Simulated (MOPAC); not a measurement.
C₃H₄F₂ (charge +1): geometry relaxation

C₃H₄F₂, charge +1, multiplicity 2, computed with MNDO, unrestricted (MOPAC 23.2.5).

The geometry was optimised with MNDO.

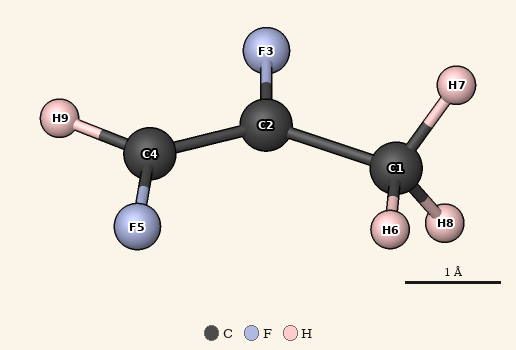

*The input geometry (ball-and-stick view, seen at a tilt; atoms are numbered from 1 in the order of the input).*

Bond lengths as drawn: C–C 1.38 to 1.52 Å, C–F 1.32 to 1.33 Å and C–H 1.10 to 1.11 Å.

## The input (run.mop)
```
GNORM=0.05 CYCLES=300 DISP CHARGE=1 MNDO AUX(PRECISION=6) THREADS=1


C     -0.069669 1    -0.937489 1    -0.745287 1
C      0.483401 1     0.191494 1     0.102387 1
F      1.807063 1     0.318001 1     0.076117 1
C     -0.217812 1     1.083220 1     0.881081 1
F     -1.533253 1     1.057786 1     0.987223 1
H     -1.173169 1    -0.997419 1    -0.683349 1
H      0.341599 1    -1.912737 1    -0.411737 1
H      0.202329 1    -0.793301 1    -1.811472 1
H      0.263925 1     1.876970 1     1.467968 1
```

Machine: 1 thread of Arm Neoverse N1, 98 GiB of memory available, shared host.

Launch command:
```bash
mopac run.mop
```

## Log
```
MOPAC v23.2.5
MNDO CALCULATION RESULTS

 *  MNDO       - The MNDO Hamiltonian to be used
 *
 *
 *
 *                 CHARGE ON SYSTEM = +1
 *
 *
 *
 *  THREADS=1  - MULTI-THREADING NOT USED
 *  CYCLES=    - DO A MAXIMUM OF 300 STEPS
 *  GNORM      - EXIT WHEN GRADIENT NORM DROPS BELOW 0.050
 *  AUX        - OUTPUT AUXILIARY INFORMATION
 *  DISP       - PRINT DISPERSION AND HYDROGEN BOND ENERGIES
GNORM=0.05 CYCLES=300 DISP CHARGE=1 MNDO AUX(PRECISION=6) THREADS=1

   ATOM   CHEMICAL          X               Y               Z
  NUMBER   SYMBOL      (ANGSTROMS)     (ANGSTROMS)     (ANGSTROMS)

     1       C         -0.06966900  *  -0.93748900  *  -0.74528700  *
     2       C          0.48340100  *   0.19149400  *   0.10238700  *
     3       F          1.80706300  *   0.31800100  *   0.07611700  *
     4       C         -0.21781200  *   1.08322000  *   0.88108100  *
     5       F         -1.53325300  *   1.05778600  *   0.98722300  *
     6       H         -1.17316900  *  -0.99741900  *  -0.68334900  *
     7       H          0.34159900  *  -1.91273700  *  -0.41173700  *
     8       H          0.20232900  *  -0.79330100  *  -1.81147200  *
     9       H          0.26392500  *   1.87697000  *   1.46796800  *

          CARTESIAN COORDINATES

    NO.       ATOM           X           Y           Z

     1         C         -0.0697     -0.9375     -0.7453
     2         C          0.4834      0.1915      0.1024
     3         F          1.8071      0.3180      0.0761
     4         C         -0.2178      1.0832      0.8811
     5         F         -1.5333      1.0578      0.9872
     6         H         -1.1732     -0.9974     -0.6833
     7         H          0.3416     -1.9127     -0.4117
     8         H          0.2023     -0.7933     -1.8115
     9         H          0.2639      1.8770      1.4680

           Empirical Formula: C3 H4 F2  =     9 atoms

      MOLECULAR POINT GROUP   :   Cs

          UHF CALCULATION, NO. OF ALPHA ELECTRONS =   15
                           NO. OF BETA  ELECTRONS =   14

          Geometry optimization using EF

          DIAGONAL MATRIX USED AS START HESSIAN
```

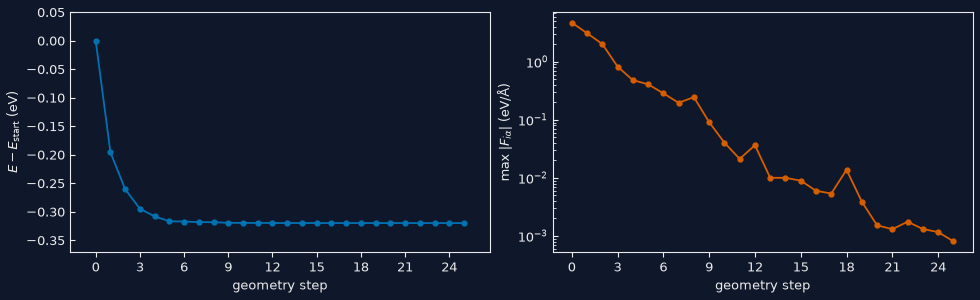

*Progress of the relaxation, step by step (steps are counted from 0).*

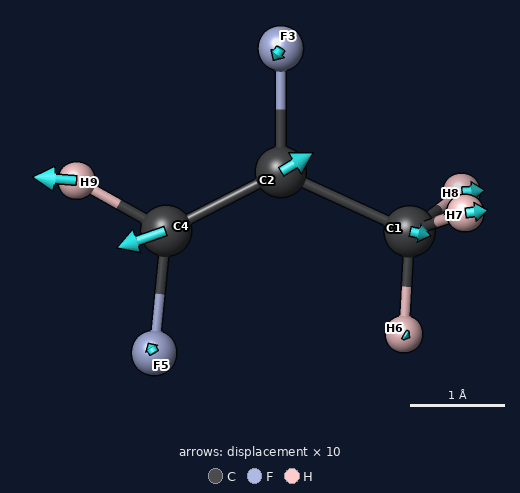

*The starting structure with the displacements as teal arrows, magnified 10 times (ball-and-stick view, seen on its broad side). The two geometries are laid on each other by the best rigid fit.*

Over 25 geometry steps the energy falls by 0.320 eV. The largest force component goes from 4.7 to 0.00081 eV/Å. C4 moves most after the best rigid fit: 0.057 Å. By element the largest moves are C 0.057 Å, H 0.049 Å, F 0.017 Å. Among the contacts that change: C2–C4 1.376 → 1.474 Å, C2–F3 1.330 → 1.295 Å, C4–F5 1.320 → 1.287 Å, C4–H9 1.098 → 1.106 Å. Among the angles that change: F5–C4–H9 114.1° → 117.2°, C1–C2–F3 115.0° → 118.1°, C2–C4–F5 122.7° → 120.6°. (Atoms are counted from 1 in the order of the input.)

```
 CYCLE:     1 TIME:   0.008 TIME LEFT:  2.00D  GRAD.:   220.975 HEAT:  135.0577
 CYCLE:     2 TIME:   0.004 TIME LEFT:  2.00D  GRAD.:   134.148 HEAT:  130.5460
 CYCLE:     3 TIME:   0.004 TIME LEFT:  2.00D  GRAD.:    72.304 HEAT:  129.0537
 CYCLE:     4 TIME:   0.004 TIME LEFT:  2.00D  GRAD.:    44.731 HEAT:  128.2651
 CYCLE:     5 TIME:   0.004 TIME LEFT:  2.00D  GRAD.:    28.330 HEAT:  127.9545
 CYCLE:     6 TIME:   0.004 TIME LEFT:  2.00D  GRAD.:    16.225 HEAT:  127.7592
 CYCLE:     7 TIME:   0.004 TIME LEFT:  2.00D  GRAD.:    15.006 HEAT:  127.7474
 CYCLE:     8 TIME:   0.000 TIME LEFT:  2.00D  GRAD.:     9.163 HEAT:  127.7236
 CYCLE:     9 TIME:   0.004 TIME LEFT:  2.00D  GRAD.:    11.826 HEAT:  127.7198
 CYCLE:    10 TIME:   0.004 TIME LEFT:  2.00D  GRAD.:     4.164 HEAT:  127.6954
 CYCLE:    11 TIME:   0.004 TIME LEFT:  2.00D  GRAD.:     2.024 HEAT:  127.6912
 CYCLE:    12 TIME:   0.000 TIME LEFT:  2.00D  GRAD.:     1.172 HEAT:  127.6895
 CYCLE:    13 TIME:   0.004 TIME LEFT:  2.00D  GRAD.:     1.385 HEAT:  127.6886
 CYCLE:    14 TIME:   0.000 TIME LEFT:  2.00D  GRAD.:     0.619 HEAT:  127.6878
 CYCLE:    15 TIME:   0.004 TIME LEFT:  2.00D  GRAD.:     0.579 HEAT:  127.6873
 CYCLE:    16 TIME:   0.000 TIME LEFT:  2.00D  GRAD.:     0.553 HEAT:  127.6869
 CYCLE:    17 TIME:   0.004 TIME LEFT:  2.00D  GRAD.:     0.347 HEAT:  127.6864
 CYCLE:    18 TIME:   0.000 TIME LEFT:  2.00D  GRAD.:     0.301 HEAT:  127.6860
 CYCLE:    19 TIME:   0.004 TIME LEFT:  2.00D  GRAD.:     0.659 HEAT:  127.6866
 CYCLE:    20 TIME:   0.004 TIME LEFT:  2.00D  GRAD.:     0.243 HEAT:  127.6858
 CYCLE:    21 TIME:   0.000 TIME LEFT:  2.00D  GRAD.:     0.107 HEAT:  127.6859
 CYCLE:    22 TIME:   0.004 TIME LEFT:  2.00D  GRAD.:     0.063 HEAT:  127.6858
 CYCLE:    23 TIME:   0.000 TIME LEFT:  2.00D  GRAD.:     0.075 HEAT:  127.6858
 CYCLE:    24 TIME:   0.000 TIME LEFT:  2.00D  GRAD.:     0.070 HEAT:  127.6858
 CYCLE:    25 TIME:   0.004 TIME LEFT:  2.00D  GRAD.:     0.057 HEAT:  127.6858
 CYCLE:    26 TIME:   0.000 TIME LEFT:  2.00D  GRAD.:     0.050 HEAT:  127.6857

     GRADIENT =  0.04983 IS LESS THAN CUTOFF =  0.05000

 -------------------------------------------------------------------------------
 GNORM=0.05 CYCLES=300 DISP CHARGE=1 MNDO AUX(PRECISION=6) THREADS=1

     GEOMETRY OPTIMISED USING EIGENVECTOR FOLLOWING (EF).
     SCF FIELD WAS ACHIEVED

                              MNDO CALCULATION

          FINAL HEAT OF FORMATION =        127.68574 KCAL/MOL =     534.23713 KJ/MOL

          TOTAL ENERGY            =     -32051.04148 KCAL/MOL = ELECTRONIC ENERGY + CORE-CORE REPULSION
          ENERGY OF ATOMS         =      32178.72722 KCAL/MOL
                              SUM =        127.68574 KCAL/MOL
          DISPERSION ENERGY       =          0.00000 KCAL/MOL
                              SUM =        127.68574 KCAL/MOL = FINAL HEAT OF FORMATION

          TOTAL ENERGY            =      -1389.86470 EV
          ELECTRONIC ENERGY       =      -3643.99515 EV
          CORE-CORE REPULSION     =       2254.13045 EV
          COSMO AREA              =        107.24 SQUARE ANGSTROMS
          COSMO VOLUME            =         91.31 CUBIC ANGSTROMS

          GRADIENT NORM           =          0.04983          =       0.01661 PER ATOM
          IONIZATION POTENTIAL    =         17.030644 EV
          ALPHA SOMO LUMO (EV)    =        -17.031 -8.110
          BETA  SOMO LUMO (EV)    =        -19.482 -8.798
          NO. OF ALPHA ELECTRONS  =         15
          NO. OF BETA  ELECTRONS  =         14
          MOLECULAR WEIGHT        =         78.0614         POINT GROUP:  Cs

          MOLECULAR DIMENSIONS (Angstroms)

            Atom       Atom       Distance
            H     9    H     8     4.30341
            F     5    F     3     3.33152
            H     8    H     7     1.75431

          SCF CALCULATIONS        =         33

          WALL-CLOCK TIME         =      0.082 SECONDS
          COMPUTATION TIME        =      0.081 SECONDS

   ATOM   CHEMICAL          X               Y               Z
  NUMBER   SYMBOL      (ANGSTROMS)     (ANGSTROMS)     (ANGSTROMS)

     1       C         -0.07112893  *  -0.95794155  *  -0.76064254  *
     2       C          0.50802392  *   0.16483704  *   0.07874475  *
     3       F          1.79315883  *   0.32420541  *   0.08038421  *
     4       C         -0.23994265  *   1.12082196  *   0.91542861  *
     5       F         -1.52316068  *   1.06306379  *   0.98748965  *
     6       H         -1.17457822  *  -1.00614851  *  -0.68790707  *
     7       H          0.34923447  *  -1.93395309  *  -0.42794219  *
     8       H          0.20801100  *  -0.81345206  *  -1.82892289  *
     9       H          0.26500254  *   1.91003641  *   1.50255074  *

                             CARTESIAN COORDINATES

   1    C       -0.071128933    -0.957941552    -0.760642541
   2    C        0.508023925     0.164837035     0.078744754
   3    F        1.793158830     0.324205405     0.080384211
   4    C       -0.239942649     1.120821962     0.915428606
   5    F       -1.523160680     1.063063787     0.987489649
   6    H       -1.174578221    -1.006148507    -0.687907066
   7    H        0.349234473    -1.933953090    -0.427942189
   8    H        0.208011002    -0.813452055    -1.828922891
   9    H        0.265002541     1.910036408     1.502550737

           Empirical Formula: C3 H4 F2  =     9 atoms

      MOLECULAR POINT GROUP   :   Cs

          ALPHA EIGENVALUES
 -56.34002 -54.81432 -40.04390 -34.97645 -28.15358 -25.85136 -25.25556 -24.77271
 -23.98916 -23.78813 -22.24565 -20.04463 -19.98238 -19.56611 -17.03064  -8.11020
  -4.49673  -3.30699  -2.92262  -2.59356  -1.76879  -1.71814  -1.41221  -0.10529

           BETA EIGENVALUES
 -55.85617 -54.43293 -39.68246 -34.38628 -27.84874 -25.70535 -25.13527 -23.85972
 -23.68749 -23.04078 -22.09604 -19.93687 -19.78309 -19.48245  -8.79809  -6.22961
  -4.09733  -3.16296  -2.64861  -2.32490  -1.68541  -1.57693  -1.20992  -0.09384

              NET ATOMIC CHARGES AND DIPOLE CONTRIBUTIONS

  ATOM NO.   TYPE          CHARGE      No. of ELECS.   s-Pop       p-Pop
    1          C          -0.020790        4.0208     1.22678     2.79401
    2          C           0.334214        3.6658     1.26104     2.40474
    3          F          -0.047961        7.0480     1.87246     5.17550
    4          C           0.313818        3.6862     1.25242     2.43376
    5          F          -0.039393        7.0394     1.86840     5.17099
    6          H           0.078448        0.9216     0.92155
    7          H           0.101929        0.8981     0.89807
    8          H           0.101985        0.8980     0.89802
    9          H           0.177750        0.8223     0.82225
 DIPOLE           X         Y         Z       TOTAL
 POINT-CHG.    -0.047    -0.069    -0.036     0.091
 HYBRID         0.116     0.182     0.135     0.254
 SUM            0.069     0.113     0.098     0.165

          ATOMIC ORBITAL ELECTRON POPULATIONS

     Atom    s        px        py        pz
    1  C   1.22678   0.97774   0.87865   0.93762
    2  C   1.26104   0.74778   0.86356   0.79341
    3  F   1.87246   1.39258   1.90368   1.87924
    4  C   1.25242   0.74542   0.86863   0.81972
    5  F   1.86840   1.39067   1.90685   1.87347
    6  H   0.92155
    7  H   0.89807
    8  H   0.89802
    9  H   0.82225

                    (SZ)    =    0.500000
                    (S**2)  =    0.753085

          ATOMIC ORBITAL SPIN POPULATIONS

    Atom   Total    s     px     py     pz
         Atomic
    1  C -0.0265 -0.002 -0.004 -0.012 -0.008
    2  C  0.3487  0.016  0.005  0.129  0.199
    3  F  0.0811  0.003 -0.009  0.034  0.053
    4  C  0.4908  0.023  0.009  0.183  0.276
    5  F  0.1011  0.004 -0.012  0.043  0.066
    6  H  0.0006  0.001
    7  H  0.0153  0.015
    8  H  0.0155  0.016
    9  H -0.0267 -0.027

 *                    *
 * JOB ENDED NORMALLY *
 *                    *

 TOTAL JOB TIME:             0.08 SECONDS

 == MOPAC DONE ==
```

## Trajectory as extended XYZ (Å, eV, eV/Å), 12 of the 26 frames kept, from step=0 to step=25
```
9
Properties=species:S:1:pos:R:3:forces:R:3 step=0 energy=5.85665
C    -0.0697   -0.9375   -0.7453   -0.3281  -0.0368   0.0049
C     0.4834    0.1915    0.1024    4.5925  -3.2349  -3.0222
F     1.8071    0.3180    0.0761   -2.1462  -0.0509   0.1654
C    -0.2178    1.0832    0.8811   -4.7478   3.1215   2.9467
F    -1.5333    1.0578    0.9872    2.2456  -0.0689  -0.2713
H    -1.1732   -0.9974   -0.6833   -0.0741   0.0000   0.0069
H     0.3416   -1.9127   -0.4117    0.1368  -0.1078   0.0409
H     0.2023   -0.7933   -1.8115    0.1199   0.0295  -0.1299
H     0.2639    1.8770    1.4680    0.2014   0.3482   0.2586
9
Properties=species:S:1:pos:R:3:forces:R:3 step=2 energy=5.59630
C    -0.0762   -0.9644   -0.7698    0.1070   0.2561   0.5417
C     0.5159    0.1531    0.0610    0.0440   1.1390   0.9507
F     1.8054    0.3263    0.0825   -0.6174  -0.1981  -0.1348
C    -0.2349    1.1283    0.9187   -1.2862  -0.6538  -0.3258
F    -1.5415    1.0607    0.9873    2.0299   0.1468  -0.1017
H    -1.1752   -0.9968   -0.6688   -0.1230  -0.0663  -0.1180
H     0.3446   -1.9221   -0.4000    0.0279  -0.2416  -0.1573
H     0.2041   -0.7989   -1.8223    0.0321  -0.1489  -0.4347
H     0.2735    1.9123    1.5220   -0.2142  -0.2333  -0.2202
9
Properties=species:S:1:pos:R:3:forces:R:3 step=5 energy=5.54016
C    -0.0716   -0.9512   -0.7570   -0.1527  -0.1933   0.1622
C     0.5123    0.1672    0.0777   -0.3544  -0.0203   0.0497
F     1.7929    0.3228    0.0778    0.4098   0.0768   0.0173
C    -0.2393    1.1175    0.9159   -0.1183  -0.0154  -0.0504
F    -1.5239    1.0582    0.9811    0.0959   0.0198   0.0310
H    -1.1767   -1.0003   -0.6800    0.0562   0.0100  -0.0137
H     0.3448   -1.9287   -0.4174   -0.0100   0.0316  -0.0474
H     0.2025   -0.8085   -1.8201    0.0581  -0.0020  -0.2292
H     0.2658    1.9013    1.5039    0.0154   0.0928   0.0805
9
Properties=species:S:1:pos:R:3:forces:R:3 step=7 energy=5.53862
C    -0.0745   -0.9586   -0.7614    0.1227   0.1967   0.1423
C     0.5113    0.1662    0.0829   -0.0386  -0.1190  -0.1914
F     1.7967    0.3252    0.0782   -0.0733  -0.0071   0.0262
C    -0.2402    1.1214    0.9161   -0.0277  -0.0733  -0.0085
F    -1.5241    1.0595    0.9825    0.0620   0.0361   0.0169
H    -1.1763   -1.0004   -0.6813   -0.0436  -0.0160  -0.0216
H     0.3451   -1.9303   -0.4210    0.0134  -0.0588  -0.0280
H     0.2033   -0.8104   -1.8294   -0.0031  -0.0218   0.0242
H     0.2657    1.9046    1.5068   -0.0119   0.0633   0.0399
9
Properties=species:S:1:pos:R:3:forces:R:3 step=9 energy=5.53740
C    -0.0722   -0.9550   -0.7579   -0.0658  -0.0913   0.0072
C     0.5095    0.1662    0.0775    0.0594   0.0215   0.0351
F     1.7952    0.3248    0.0799   -0.0380  -0.0011  -0.0044
C    -0.2400    1.1195    0.9148    0.0450  -0.0040   0.0139
F    -1.5227    1.0599    0.9835   -0.0576   0.0178   0.0094
H    -1.1770   -1.0015   -0.6828    0.0456  -0.0023  -0.0058
H     0.3454   -1.9331   -0.4235   -0.0089   0.0372  -0.0207
H     0.2030   -0.8123   -1.8261    0.0176  -0.0056  -0.0448
H     0.2642    1.9043    1.5070    0.0028   0.0279   0.0102
9
Properties=species:S:1:pos:R:3:forces:R:3 step=11 energy=5.53714
C    -0.0728   -0.9565   -0.7590    0.0159  -0.0099   0.0105
C     0.5101    0.1654    0.0792   -0.0061   0.0030  -0.0136
F     1.7952    0.3254    0.0792   -0.0192  -0.0066   0.0014
C    -0.2397    1.1197    0.9159   -0.0039  -0.0009   0.0105
F    -1.5233    1.0608    0.9833    0.0212   0.0152   0.0100
H    -1.1762   -1.0020   -0.6832   -0.0002  -0.0043  -0.0056
H     0.3456   -1.9330   -0.4244   -0.0014   0.0078  -0.0150
H     0.2035   -0.8131   -1.8282    0.0050  -0.0052   0.0059
H     0.2642    1.9062    1.5078   -0.0113   0.0009  -0.0042
9
Properties=species:S:1:pos:R:3:forces:R:3 step=14 energy=5.53705
C    -0.0719   -0.9576   -0.7596    0.0021   0.0047  -0.0094
C     0.5093    0.1651    0.0787   -0.0059  -0.0011  -0.0024
F     1.7943    0.3255    0.0799   -0.0070  -0.0082  -0.0029
C    -0.2396    1.1199    0.9158    0.0013   0.0041   0.0056
F    -1.5230    1.0623    0.9851   -0.0074   0.0005   0.0033
H    -1.1754   -1.0036   -0.6852    0.0001  -0.0028  -0.0004
H     0.3466   -1.9343   -0.4270    0.0053   0.0010   0.0009
H     0.2047   -0.8145   -1.8289    0.0051   0.0018   0.0100
H     0.2633    1.9075    1.5068    0.0064  -0.0001  -0.0047
9
Properties=species:S:1:pos:R:3:forces:R:3 step=16 energy=5.53701
C    -0.0713   -0.9578   -0.7602    0.0017   0.0000  -0.0012
C     0.5087    0.1651    0.0788   -0.0040  -0.0034  -0.0022
F     1.7938    0.3248    0.0798   -0.0031  -0.0003   0.0019
C    -0.2398    1.1203    0.9161   -0.0032   0.0013  -0.0030
F    -1.5232    1.0630    0.9861    0.0020  -0.0022   0.0005
H    -1.1746   -1.0050   -0.6865   -0.0060  -0.0002   0.0002
H     0.3478   -1.9344   -0.4275    0.0034   0.0040   0.0004
H     0.2063   -0.8145   -1.8291    0.0038   0.0028   0.0049
H     0.2638    1.9087    1.5054    0.0054  -0.0021  -0.0015
9
Properties=species:S:1:pos:R:3:forces:R:3 step=18 energy=5.53701
C    -0.0702   -0.9581   -0.7613   -0.0138  -0.0034   0.0036
C     0.5069    0.1649    0.0785    0.0098   0.0036   0.0020
F     1.7923    0.3228    0.0805    0.0048   0.0096   0.0080
C    -0.2404    1.1217    0.9147    0.0074  -0.0033  -0.0003
F    -1.5234    1.0637    0.9895   -0.0019  -0.0027  -0.0004
H    -1.1737   -1.0082   -0.6897    0.0021   0.0020  -0.0029
H     0.3514   -1.9331   -0.4278   -0.0007  -0.0080  -0.0018
H     0.2109   -0.8126   -1.8288   -0.0043  -0.0028  -0.0091
H     0.2661    1.9109    1.5004   -0.0033   0.0050   0.0009
9
Properties=species:S:1:pos:R:3:forces:R:3 step=20 energy=5.53698
C    -0.0712   -0.9579   -0.7605    0.0014  -0.0003   0.0000
C     0.5083    0.1649    0.0788   -0.0015  -0.0014  -0.0003
F     1.7933    0.3244    0.0801   -0.0002  -0.0004   0.0009
C    -0.2399    1.1206    0.9157   -0.0013   0.0006  -0.0003
F    -1.5232    1.0631    0.9869    0.0003  -0.0010  -0.0001
H    -1.1746   -1.0058   -0.6874   -0.0015  -0.0001  -0.0003
H     0.3488   -1.9340   -0.4277    0.0005   0.0009  -0.0002
H     0.2075   -0.8139   -1.8290    0.0009   0.0013   0.0013
H     0.2646    1.9094    1.5037    0.0015   0.0004  -0.0010
9
Properties=species:S:1:pos:R:3:forces:R:3 step=23 energy=5.53698
C    -0.0712   -0.9579   -0.7606   -0.0001   0.0007  -0.0002
C     0.5081    0.1649    0.0788    0.0001  -0.0004   0.0003
F     1.7932    0.3243    0.0803    0.0000  -0.0007   0.0010
C    -0.2399    1.1207    0.9156    0.0000   0.0012  -0.0013
F    -1.5232    1.0631    0.9873   -0.0001  -0.0007   0.0013
H    -1.1746   -1.0060   -0.6878    0.0010  -0.0002  -0.0003
H     0.3491   -1.9339   -0.4278   -0.0003  -0.0001  -0.0002
H     0.2079   -0.8136   -1.8289   -0.0001   0.0002  -0.0001
H     0.2649    1.9098    1.5030   -0.0003   0.0000  -0.0004
9
Properties=species:S:1:pos:R:3:forces:R:3 step=25 energy=5.53698
C    -0.0711   -0.9579   -0.7606    0.0000   0.0005  -0.0004
C     0.5080    0.1648    0.0787    0.0002  -0.0003   0.0007
F     1.7932    0.3242    0.0804    0.0005  -0.0006   0.0005
C    -0.2399    1.1208    0.9154    0.0004   0.0003  -0.0006
F    -1.5232    1.0631    0.9875   -0.0003  -0.0003   0.0005
H    -1.1746   -1.0061   -0.6879    0.0008   0.0000  -0.0003
H     0.3492   -1.9340   -0.4279   -0.0003  -0.0001  -0.0002
H     0.2080   -0.8135   -1.8289   -0.0004   0.0000  -0.0003
H     0.2650    1.9100    1.5026   -0.0008   0.0004  -0.0001
```

## Results in brief

- outcome: converged
- total energy: −51.076586 hartree
- dispersion energy: 0.000000 hartree
- heat of formation: 127.69 kcal/mol
- basis functions: 24
- largest force: 0.001 eV/Å
- ⟨S²⟩: 0.753
- peak memory: 0.072 GiB

## Remarks

MOPAC's energies along a path are heats of formation.
